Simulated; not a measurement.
# Single-point calculation, with input and output: Zn3Ag

Zn3Ag (P6/mmm, 4 atoms in the cell), computed with DFT, PBE, plane waves, PAW, no spin polarisation.

The structure was made by swapping elements on the sites of another compound; it need not be a known phase. Figures and captions count atoms from 1; the log counts them from 0 in places.

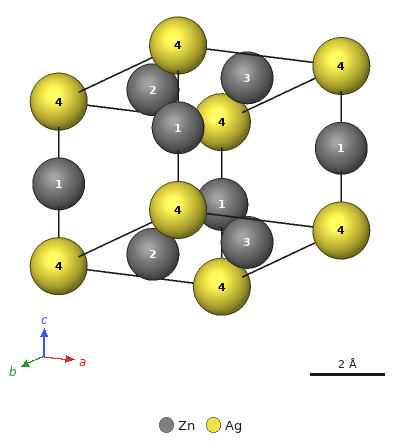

Figure 1. The input geometry (spheres-only view of the cell of the calculation, seen at an oblique angle; atoms are numbered from 1 in the order of the input).

### Results in brief

| quantity | value |
| --- | --- |
| outcome | converged |
| space group (tolerance 0.01 Å) | P6/mmm (191) |
| electrons treated | 55 |
| free energy | −17546.7914 eV |
| Fermi energy | 7.641 eV |
| gap on the k-point mesh | none (metallic) |
| pressure | −0.02 GPa |
| largest force (length of the vector) | under 0.001 eV/Å |
| hardware | 1 thread of Arm Neoverse V2, 112 GiB of memory available, shared host |
| wall time | 32 s |
| peak memory | 0.73 GiB |

### Remarks

Settings chosen away from the usual ones: kpoints.mp_grid.grid set to [15, 15, 12] (from [12, 12, 10]); basis.xc_grid set to 4.

### The input
```yaml
crystal:
  lattice:
    - [4.5783187201, 0.0, 0.0]
    - [-2.2891593601, 3.9649403182, 0.0]
    - [0.0, 0.0, 5.0520161731]
  atoms:
    - { symbol: Zn, position: [0.0, 0.0, 0.5] }
    - { symbol: Zn, position: [0.3333333333, 0.6666666667, 0.0] }
    - { symbol: Zn, position: [0.6666666667, 0.3333333333, 0.0] }
    - { symbol: Ag, position: [0.0, 0.0, 0.0] }
basis:
  ecutwfc: 420
  xc_grid: 4
kpoints:
  mp_grid: { grid: [15, 15, 12] }
hamiltonian:
  xc: pbe
scf:
  occupations: { method: gaussian, width: 0.1 }
output:
  forces: true
  eigenvalues: true
  stress: true
```

Run as:
```bash
dft run input.yaml --threads 1 --pin off --max-ram 2560MiB --backend cpu --events-out ev --progress --plain --runs-dir out
```

### What the program printed
```
Engine: dft, aarch64-unknown-linux-gnu
Pseudopotentials: kind: paw
Pseudopotential: Zn, paw, valence charge 12, recommended cutoff 420 eV (normal), Zn.paw
Pseudopotential: Ag, paw, valence charge 19, recommended cutoff 420 eV (normal), Ag.paw
Functional definition: PBE
  parameter kappa = 0.804
  parameter beta = 0.06672455060314922
  exchange = pbe_x(kappa = kappa, mu = beta*pi^2/3)
  correlation = pbe_c(beta = beta)
Crystal: 4 atoms, lattice volume = 91.708 Å³
Basis set: ecut = 420 eV, 1847 PW (Γ), exchange–correlation on 128×128×144 points (64 copies of the dense FFT grid, shifted against one another)
Bands: 33, of which v1, the nominal top of the filled ones, is band 28 counted from 1 (27 counted from 0)
Symmetry: 24 space group operations
Space group: P6/mmm (ITA 191), of the structure as read, at distance tolerance 4.5e-5 Å
k-points: 189 of 2700
Non-local potential: Zn, projectors of the file, l = 0: 2, l = 1: 2, l = 2: 3, l = 3: 1
Non-local potential: Ag, projectors of the file, l = 0: 3, l = 1: 2, l = 2: 2, l = 3: 1
PAW form: soft (Blöchl's): semilocal exchange-correlation on the pseudo side does not see the compensation charge
PAW one-centre angular grid: Zn, 590 points (default); XC on 64 Gauss nodes
PAW one-centre angular grid: Ag, 590 points (default); XC on 64 Gauss nodes
Initial density: superposition of atomic densities (neutral atoms: chi_scale 0, normalization atom), corrected by the library's trained network
Initial wavefunctions: pseudopotential atomic-orbital guess
Functional: x = pbe(κ = 0.804, μ = 0.2195149727645171), c = pbe(β = 0.06672455060314922)
SCF iter   1: F=—  HF=-17546.796882 eV  |F-HF|=—  |Δ(HF+E_count)|=         —  Δρ=3.13e-3  dr2=2.69e-2  ethr=1.77e-3  ⟨swp⟩=6.2  Hψ=24781  notcnv=0
preconditioner: auto → LDOS  [metal: Δε(μ)=0.018 eV  Ē_g=9.601 eV  σ=0.100 eV  W_gap=0.10  n_scr=22 (ndim 8)  ℏωp=26.6 eV  f_vac=0.137  D(μ)=1.16/eV (n_scr^D=2)  β→1.0]
SCF iter   2: F=—  HF=-17546.794043 eV  |F-HF|=—  |Δ(HF+E_count)|=   2.84e-3  Δρ=3.49e-3  dr2=7.69e-3  ethr=4.88e-5  ⟨swp⟩=2.0  Hψ=12782  notcnv=0  defer=198
SCF iter   3: F=—  HF=-17546.793486 eV  |F-HF|=—  |Δ(HF+E_count)|=   5.57e-4  Δρ=2.68e-3  dr2=4.46e-3  ethr=1.40e-5  ⟨swp⟩=2.0  Hψ=10720  notcnv=0  defer=198
SCF iter   4: F=—  HF=-17546.791664 eV  |F-HF|=—  |Δ(HF+E_count)|=   1.82e-3  Δρ=1.05e-3  dr2=7.99e-4  ethr=8.12e-6  ⟨swp⟩=2.0  Hψ=9931  notcnv=0  defer=90
SCF iter   5: F=—  HF=-17546.791410 eV  |F-HF|=—  |Δ(HF+E_count)|=   2.54e-4  Δρ=2.95e-4  dr2=6.96e-5  ethr=1.45e-6  ⟨swp⟩=2.0  Hψ=10532  notcnv=0  defer=62
SCF iter   6: F=—  HF=-17546.791392 eV  |F-HF|=—  |Δ(HF+E_count)|=   1.79e-5  Δρ=5.60e-5  dr2=2.23e-6  ethr=1.27e-7  ⟨swp⟩=2.0  Hψ=10442  notcnv=0  defer=61
SCF iter   7: F=-17546.791393 eV  HF=-17546.791393 eV  |F-HF|=6.43e-8  |Δ(HF+E_count)|=   4.96e-7  Δρ=7.59e-6  dr2=4.53e-8  ethr=1.82e-10  ⟨swp⟩=7.3  Hψ=33035  notcnv=0
SCF 1 converged in 7 iterations: F = -17546.791393 eV  dr2 = 4.53e-8
  greatest PAW one-centre occupation: 1.001 electrons in one spin orbital (limit 2), on the Ag atom at site 3 (counted from 0), in its partial waves of l = 0
SCF converged after 7 iterations
Free energy (F): -17546.791393 eV
Harris-Foulkes:  -17546.791393 eV  (|F-HF|=6.43e-8)
Internal energy: -17546.784824 eV  (E = F + TS)
E sigma→0 (E₀):  -17546.788108 eV
Entropy (-TS):   -0.006569 eV (-1.642 meV/atom)
Fermi energy:    7.641363 eV
--- Per-component energies (eV) ---
  E_band       = -395.508901
  E_kinetic    = 916.550153
  E_local      = -9570.604094  (includes V_loc(G=0)·N_el)
  E_nonlocal   = 1913.255959
  E_hartree    = 4161.905058
  E_xc         = -595.281981
  E_vxc        = -388.836813  (∫ρ·V_xc dr)
  E_paw        = -9377.833523  (= ΣΔE_a)
  E_vpaw       = -1589.661512  (= ΣTr[D̂ρ^β])
  E_aug_tail   = -0.000765  (compensation charges beyond the density's cutoff)
  E_ewald      = -4994.775630
  E_smearing   = -0.006569  (= −TS)
  E_closure    = 0.000000  (closes the sum)
  Σ components = -17546.791393   (vs F -17546.791393, Δ=0.00e0)
--- Forces (eV/Å), atoms counted from 1 ---
  atom   1  Zn     0.00000000     0.00000000     0.00000000
  atom   2  Zn     0.00000000    -0.00000000     0.00000000
  atom   3  Zn    -0.00000000     0.00000000     0.00000000
  atom   4  Ag     0.00000000     0.00000000     0.00000000
  max |Σ_I F_I| component: 1.16e-18 eV/Å
--- Stress (GPa, compression-positive) ---
       -0.000907      -0.000000      -0.000000
        0.000000      -0.000907       0.000000
       -0.000000       0.000000      -0.048664
  P = ⅓ Tr σ = -0.0168 GPa (-0.168 kbar)
--- Band table (eV; the first three rows and the last of 189) ---
  k-point 0: bands = ["-85.3382", "-48.8212", "-48.7679", "-48.7679", "-0.8165", "-0.0230", "0.3846", "0.3846", "0.3906", "0.3906", "0.3983", "0.3983", "0.4488", "0.4488", "0.6464", "0.6464", "0.6678", "0.6940", "0.7631", "0.7631", "2.0018", "2.0018", "2.2554", "2.7386", "2.7386", "6.5413", "7.5302", "9.9901", "9.9901", "10.3337", "11.0908", "11.0908", "12.1948"]
  k-point 1: bands = ["-85.3382", "-48.8212", "-48.7679", "-48.7679", "-0.8054", "0.0077", "0.3823", "0.3823", "0.3911", "0.3911", "0.3988", "0.3988", "0.4566", "0.4566", "0.6490", "0.6490", "0.6814", "0.6945", "0.7615", "0.7615", "2.0010", "2.0010", "2.2413", "2.7240", "2.7240", "5.9950", "8.1002", "10.0443", "10.0443", "10.3525", "11.1063", "11.1063", "12.2669"]
  k-point 2: bands = ["-85.3382", "-48.8213", "-48.7679", "-48.7679", "-0.7769", "0.0982", "0.3767", "0.3767", "0.3917", "0.3917", "0.3995", "0.3995", "0.4794", "0.4794", "0.6559", "0.6559", "0.6959", "0.7218", "0.7564", "0.7564", "1.9990", "1.9990", "2.2038", "2.6840", "2.6840", "5.1871", "8.9637", "10.2030", "10.2030", "10.4057", "11.1497", "11.1497", "12.4976"]
  k-point 188: bands = ["-85.3382", "-48.8215", "-48.7680", "-48.7680", "-0.1040", "-0.0979", "-0.0979", "0.2414", "0.4195", "0.4195", "0.6013", "0.6118", "0.6118", "0.6413", "0.6413", "0.6659", "0.6659", "0.7473", "0.9536", "2.0896", "2.4055", "2.4055", "2.4543", "2.4543", "3.9843", "4.1429", "4.1429", "4.7121", "8.2151", "8.2151", "13.9986", "14.9715", "14.9715"]
```
